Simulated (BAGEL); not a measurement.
# SiH2SF (SMILES F[SiH2][S]) at 3 levels

We compute a comparison of 3 runs (UHF/STO-3G, UHF/3-21G, UHF/def2-SVPD) of SiH2SF. 

The results are computed with BAGEL 1.2.2.

## 1. The molecule

The species is SiH2SF (5 atoms), meant as a doublet with charge 0. SMILES: `F[SiH2][S]`. One bond was lengthened or shortened from a relaxed shape.

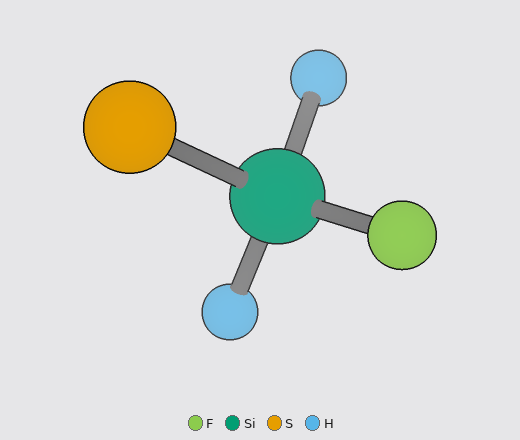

The structure, seen from a chosen angle (fluorine green, silicon teal, sulfur amber, hydrogen blue).

## 2. A single-point energy at UHF/STO-3G (density fitting with qzvpp-jkfit) (run 1)

File input.json:

```json
{ "bagel": [

{
  "title": "molecule",
  "basis": "sto-3g",
  "df_basis": "qzvpp-jkfit",
  "angstrom": true,
  "geometry": [
    { "atom": "F", "xyz": [   -0.530372,   -0.104847,    1.602471 ] },
    { "atom": "Si", "xyz": [   -0.120072,   -0.162547,    0.061571 ] },
    { "atom": "S", "xyz": [   -1.354072,    0.979753,   -1.193929 ] },
    { "atom": "H", "xyz": [   -0.229572,   -1.574647,   -0.373929 ] },
    { "atom": "H", "xyz": [    1.459700,    0.462600,   -0.069300 ] }
  ]
},
{
  "title": "uhf",
  "nopen": 1
},
{
  "title": "print",
  "file": "orbitals.molden",
  "orbitals": true
}

]}
```

Run with:

```sh
$ BAGEL_NUM_THREADS=1 BAGEL input.json > input.out
```

Output:

```text
* using 1 threads per process

  ===============================================================
  ===============================================================

  *** Geometry ***

  { "atom" : "F", "xyz" : [     -1.002258,     -0.198132,      3.028231 ] },
  { "atom" : "Si", "xyz" : [     -0.226903,     -0.307169,      0.116352 ] },
  { "atom" : "S", "xyz" : [     -2.558825,      1.851465,     -2.256199 ] },
  { "atom" : "H", "xyz" : [     -0.433828,     -2.975652,     -0.706623 ] },
  { "atom" : "H", "xyz" : [      2.758433,      0.874187,     -0.130958 ] },

  Number of auxiliary basis functions:      369

  Since a DF basis is specified, we compute 2- and 3-index integrals:
    o Being stored without compression. Storage requirement is 0.002 GB

  Number of basis functions:       25
  Number of electrons      :       41

    * METHOD: MOLECULE                             0.08

  *** Open-shell HF ***

  === Nuclear Repulsion ===
   141.6909273443

      * DIIS with orbital gradients will be used.

  === UHF iteration (sto-3g) ===
      0       -777.86905673          0.03411821           0.02
      1       -777.95663821          0.00717250           0.02
      2       -777.96141156          0.00192146           0.02
[... 21 lines of this table left out ...]
     24       -777.96198365          0.00000001           0.02
    * SCF iteration converged.

    * S^2 (UHF) is 0.7539

    * Permanent dipole moment:
           (   -0.193730,     0.193226,     0.172648) a.u.

    * METHOD: UHF                                  0.61

    * METHOD: PRINT                                0.00

  ===============================================================
```

Wall time 0.85 s (1 thread of Arm Neoverse V2, shared host).

## 3. The energy at UHF/3-21G (density fitting with qzvpp-jkfit) (run 2)

File input.json:

```json
{ "bagel" : [

{
  "title" : "molecule",
  "basis" : "3-21g",
  "df_basis" : "qzvpp-jkfit",
  "angstrom" : true,
  "geometry" : [
    { "atom" : "F", "xyz" : [   -0.530372,   -0.104847,    1.602471 ] },
    { "atom" : "Si", "xyz" : [   -0.120072,   -0.162547,    0.061571 ] },
    { "atom" : "S", "xyz" : [   -1.354072,    0.979753,   -1.193929 ] },
    { "atom" : "H", "xyz" : [   -0.229572,   -1.574647,   -0.373929 ] },
    { "atom" : "H", "xyz" : [    1.459700,    0.462600,   -0.069300 ] }
  ]
},
{ "title" : "uhf", "nopen" : 1 },
{ "title" : "print", "file" : "orbitals.molden", "orbitals" : true }

]}
```

Run with:

```sh
$ BAGEL_NUM_THREADS=1 BAGEL input.json > input.out
```

Output:

```text
* using 1 threads per process

  ===============================================================
  ===============================================================

  *** Geometry ***

  { "atom" : "F", "xyz" : [     -1.002258,     -0.198132,      3.028231 ] },
  { "atom" : "Si", "xyz" : [     -0.226903,     -0.307169,      0.116352 ] },
  { "atom" : "S", "xyz" : [     -2.558825,      1.851465,     -2.256199 ] },
  { "atom" : "H", "xyz" : [     -0.433828,     -2.975652,     -0.706623 ] },
  { "atom" : "H", "xyz" : [      2.758433,      0.874187,     -0.130958 ] },

  Number of auxiliary basis functions:      369

  Since a DF basis is specified, we compute 2- and 3-index integrals:
    o Being stored without compression. Storage requirement is 0.004 GB

  Number of basis functions:       39
  Number of electrons      :       41

    * METHOD: MOLECULE                             0.08

  *** Open-shell HF ***

  === Nuclear Repulsion ===
   141.6909273443

      * DIIS with orbital gradients will be used.

  === UHF iteration (3-21g) ===
      0       -782.91595360          0.05249548           0.04
      1       -783.02312483          0.03083809           0.04
      2       -783.04986745          0.01744021           0.04
[... 28 lines of this table left out ...]
     31       -783.06005591          0.00000001           0.04
    * SCF iteration converged.

    * S^2 (UHF) is 0.7542

    * Permanent dipole moment:
           (   -0.489258,     0.467717,     0.226470) a.u.

    * METHOD: UHF                                  1.24

    * METHOD: PRINT                                0.00

  ===============================================================
```

Run time: 1.5 s. Hardware: 1 thread of Arm Neoverse V2, shared host.

## 4. The energy at UHF/def2-SVPD (density fitting with qzvpp-jkfit) (run 3)

File job.json:

```json
{ "bagel" : [

{
  "title" : "molecule",
  "basis" : "def2-svpd.json",
  "df_basis" : "qzvpp-jkfit",
  "angstrom" : true,
  "geometry" : [
    { "atom" : "F", "xyz" : [   -0.530372,   -0.104847,    1.602471 ] },
    { "atom" : "Si", "xyz" : [   -0.120072,   -0.162547,    0.061571 ] },
    { "atom" : "S", "xyz" : [   -1.354072,    0.979753,   -1.193929 ] },
    { "atom" : "H", "xyz" : [   -0.229572,   -1.574647,   -0.373929 ] },
    { "atom" : "H", "xyz" : [    1.459700,    0.462600,   -0.069300 ] }
  ]
},
{ "title" : "uhf", "nopen" : 1 },
{ "title" : "print", "file" : "orbitals.molden", "orbitals" : true }

]}
```

The basis set def2-SVPD is read from a file made from the Basis Set Exchange's data (not shown).

Run with:

```sh
$ BAGEL_NUM_THREADS=1 BAGEL job.json > job.out
```

Output:

```text
* using 1 threads per process

  ===============================================================
  ===============================================================

  *** Geometry ***

  { "atom" : "F", "xyz" : [     -1.002258,     -0.198132,      3.028231 ] },
  { "atom" : "Si", "xyz" : [     -0.226903,     -0.307169,      0.116352 ] },
  { "atom" : "S", "xyz" : [     -2.558825,      1.851465,     -2.256199 ] },
  { "atom" : "H", "xyz" : [     -0.433828,     -2.975652,     -0.706623 ] },
  { "atom" : "H", "xyz" : [      2.758433,      0.874187,     -0.130958 ] },

  Number of auxiliary basis functions:      369

  Since a DF basis is specified, we compute 2- and 3-index integrals:
    o Being stored without compression. Storage requirement is 0.024 GB

  Number of basis functions:       90
  Number of electrons      :       41

    * METHOD: MOLECULE                             0.12

  *** Open-shell HF ***

  === Nuclear Repulsion ===
   141.6909273443

      * DIIS with orbital gradients will be used.

  === UHF iteration (def2-svpd.json) ===
      0       -786.54714766          0.04223079           0.10
      1       -786.71443359          0.03232692           0.10
      2       -786.78639024          0.01881991           0.10
[... 30 lines of this table left out ...]
     33       -786.83020480          0.00000001           0.10
    * SCF iteration converged.

    * S^2 (UHF) is 0.7608

    * Permanent dipole moment:
           (   -0.215689,     0.230632,     0.354379) a.u.

    * METHOD: UHF                                  3.59

    * METHOD: PRINT                                0.01

  ===============================================================
```

Run time: 3.9 s. Hardware: 1 thread of Arm Neoverse V2, shared host; peak memory 0.097 GiB.

## 5. Overview of the runs

```
run                                             level  energy (Eh)  dipole moment (D)   ⟨S²⟩  wall time
  1     UHF/STO-3G (density fitting with qzvpp-jkfit)  -777.961984               0.82  0.754     0.85 s
  2      UHF/3-21G (density fitting with qzvpp-jkfit)  -783.060056               1.81  0.754      1.5 s
  3  UHF/def2-SVPD (density fitting with qzvpp-jkfit)  -786.830205               1.21  0.761      3.9 s
```

## 6. Summary of results

```
            quantity          value
 run 3: total energy  -786.83020 Eh
run 3: dipole moment         1.21 D
         run 3: ⟨S²⟩          0.761
```

In words: The dipole moment (its size) runs from 0.82 D (UHF/STO-3G) to 1.81 D (UHF/3-21G). In run 1 the basis is minimal, so the values are rough. All runs together took 6.3 s, the longest 3.9 s.
